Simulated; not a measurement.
# Infrared and Raman spectrum of LiF from first principles

LiF (space group F4̄3m, No. 216); a = 4.310 Å. Zone-centre modes computed with PBEsol by linear response (a plane-wave cutoff of 420 eV and 8 × 8 × 8 k-points), at the computed lattice constants. Each line is drawn with a width of 8 cm⁻¹, chosen for the plot; the lines are those of transverse modes, and the longitudinal ones of polar modes lie higher.

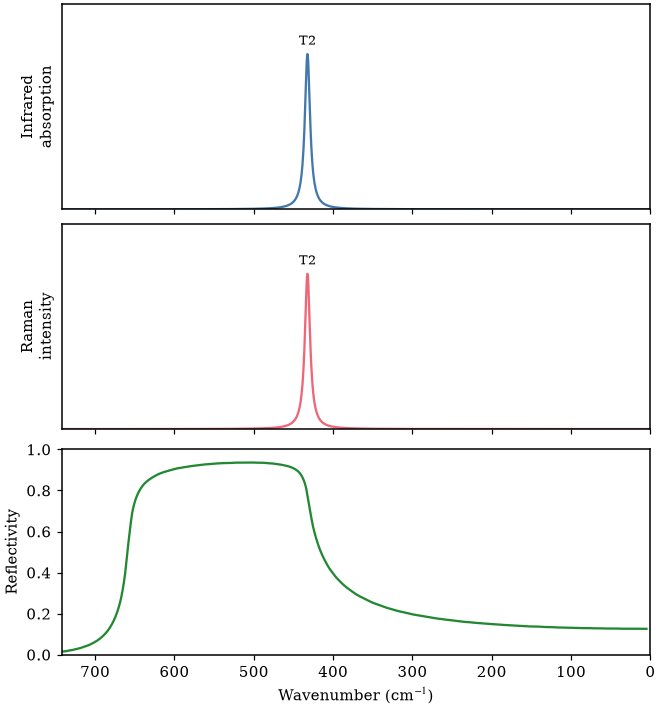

With two atoms in the primitive cell there are 3 optical modes. The two transverse ones lie at 432.3 cm⁻¹; the longitudinal one is lifted by its electric field. The crystal lacks a centre of inversion, which lets a mode appear in both spectra: 432 cm⁻¹. The vibrations raise the dielectric constant from 1.90 (electrons alone) to 4.41. By the Lyddane–Sachs–Teller relation the longitudinal partner of the single infrared mode then lies at 658 cm⁻¹. More than 80 % of the light is reflected from about 435 to 645 cm⁻¹: the reststrahlen band. The reflectivity treats each mode as an oscillator whose damping is assumed to be 2 % of its frequency.

This is a hypothetical crystal: its structure was drawn up for calculations, not measured.

Measured cost: 17 s on 4 threads of Arm Neoverse V1, shared host (DFPT phonons and Raman tensors, PBEsol, LiF, 2 atoms, k-mesh 8×8×8, cutoff 420 eV).
